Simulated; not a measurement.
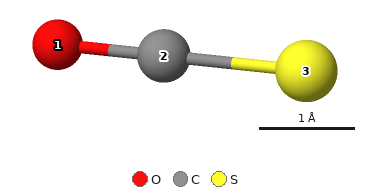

The input geometry (ball-and-stick view, seen at a tilt; atoms are numbered from 1 in the order of the input). Bond lengths as drawn: C–O 1.18 Å and C–S 1.58 Å.

# Frequency calculation of COS

- system: COS, SMILES O=C=S
- method: MP2/aug-cc-pVDZ, RHF

The geometry was optimised with MP2/aug-cc-pVDZ. Figures and captions count atoms from 1; the log counts them from 0 in places.

Input file:
```yaml
crystal:
  periodic: [false, false, false]
  atoms:
    - {symbol: O, position_ang: [0.941081, 0.698578, 0.594204]}
    - {symbol: C, position_ang: [0.096380, 0.071540, 0.060853]}
    - {symbol: S, position_ang: [-1.037451, -0.770117, -0.655057]}
basis:
  gaussian: {orbitals: aug-cc-pVDZ}
correlation: {method: mp2}
phonons: {temperatures: {t_min: 298.15, t_max: 298.15, t_step: 1}}
```

Launched with:
```bash
dft run job.yaml --threads 1 --pin off --max-ram 3480MiB --events-out events.jsonl --progress --plain --runs-dir runs
```

Log:
```
Functional definition: HF
  name "HF"
  exchange = exact_x
  correlation = 0
these checks for a lower state are left out or cut short: cluster_reference
788 factors; integrals over basis functions are off by at most 2.8e-4 eV
mean field evaluation 1: about -13883.9533 eV, gradient 3.0e1 eV
mean field evaluation 2: about -13883.9536 eV, gradient 3.0e1 eV
mean field evaluation 4: about -13885.8424 eV, gradient 2.5e0 eV
mean field evaluation 8: about -13885.8671 eV, gradient 3.9e-5 eV
mean field -13885.86709524 eV, -510.2962035715 hartree, gradient 1.8e-6 eV, S^2 0.000000; 0 other end points of the search recorded, 0 dependent functions left out
7 core orbitals not correlated: weight in the atoms' cores, before any rotation towards them, 1.000 or more for the frozen orbitals, at most 0.000 for the correlated occupied ones
reference -13885.86709524 eV, -510.2962035715 hartree; 8, 8 occupied and 58, 58 virtual orbitals, 788 factors
second order -12.55683407 eV of doubles, -0.00000000 eV of singles
the calculation of the forces begins
these checks for a lower state are left out or cut short: starts, cluster_reference, orbital_swaps, neighbouring_geometries, increment
788 factors; integrals over basis functions are off by at most 2.8e-4 eV
mean field evaluation 16: about -13885.8667 eV, gradient 8.7e-5 eV
mean field -13885.86707070 eV, -510.2962026694 hartree, gradient 2.1e-6 eV, S^2 0.000000; 0 other end points of the search recorded, 0 dependent functions left out
[... from here on the field's lines of each further geometry are left out, up to the last ...]
7 core orbitals not correlated: weight in the atoms' cores, before any rotation towards them, 1.000 or more for the frozen orbitals, at most 0.000 for the correlated occupied ones
reference -13885.86880756 eV, -510.2962664979 hartree; 8, 8 occupied and 58, 58 virtual orbitals, 788 factors
second order -12.55496763 eV of doubles, -0.00000000 eV of singles
the calculation of the forces begins
these checks for a lower state are left out or cut short: starts, cluster_reference, orbital_swaps, neighbouring_geometries, increment
788 factors; integrals over basis functions are off by at most 2.8e-4 eV
mean field -13885.86511021 eV, -510.2961306226 hartree, gradient 1.8e-6 eV, S^2 0.000000; 0 other end points of the search recorded, 0 dependent functions left out
7 core orbitals not correlated: weight in the atoms' cores, before any rotation towards them, 1.000 or more for the frozen orbitals, at most 0.000 for the correlated occupied ones
reference -13885.86511021 eV, -510.2961306226 hartree; 8, 8 occupied and 58, 58 virtual orbitals, 788 factors
second order -12.55866657 eV of doubles, -0.00000000 eV of singles
the calculation of the forces begins
Total energy: -13898.42392931 eV, -510.7576587122 hartree
Atom 0 at     0.941081     0.698578     0.594204 Å, force     0.000018     0.000014     0.000012 eV/Å
Atom 1 at     0.096380     0.071540     0.060853 Å, force     0.000000     0.000000     0.000000 eV/Å
Atom 2 at    -1.037451    -0.770117    -0.655057 Å, force    -0.000019    -0.000014    -0.000012 eV/Å
Dipole moment:    -0.096153    -0.071376    -0.060712 e Å
Vibrations: 511.91 511.91 878.66 2061.01 cm⁻¹, zero-point energy 0.245705 eV
Checks for a lower state left out: cluster_reference
```

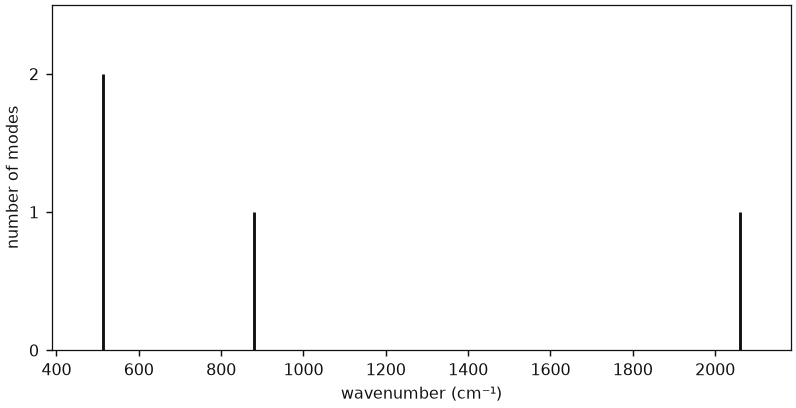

Harmonic vibrational wavenumbers from the force constants; neighbouring modes closer than 7 cm⁻¹ are counted in one stick. 4 modes from 512 to 2061 cm⁻¹, none imaginary.

Summary:

| quantity | value |
| --- | --- |
| outcome | converged |
| total energy | −510.757659 hartree |
| SCF energy | −510.296204 hartree |
| MP2 energy | −510.757659 hartree |
| correlation energy | −0.461455 hartree |
| basis functions | 73 |
| largest force | 0.000 eV/Å |
| SCF solution under orbital rotations | stable |
| zero-point energy | 0.009029 hartree |
| wavenumbers, lowest and highest | 512 and 2061 cm⁻¹ |
| hardware | 1 thread of Arm Neoverse V1, 24 GiB of memory available, shared host |
| wall time | 29 s |
| peak memory | 0.14 GiB |
